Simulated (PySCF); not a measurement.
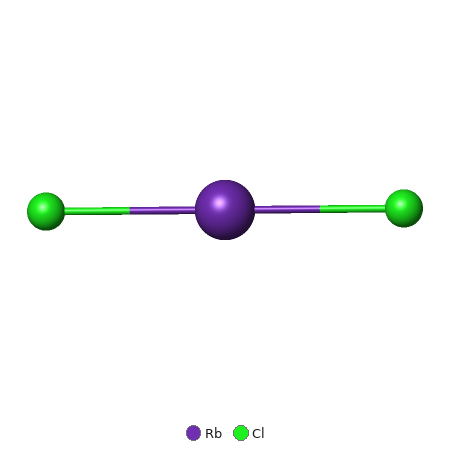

Ball-and-stick drawing of a structure.

State: charge −1, singlet. The computed geometry is a stationary point of PBE0/def2-TZVPD with core potentials, a saddle point of order 2.

What does the picture show?

Formula RbCl2(-). This geometry has D∞h symmetry. All atoms lie on one line. Coordination: 1 Rb linear.

Timing: the run behind this (3 atoms in its input) took 14 s of wall time on 4 threads (processor not recorded).
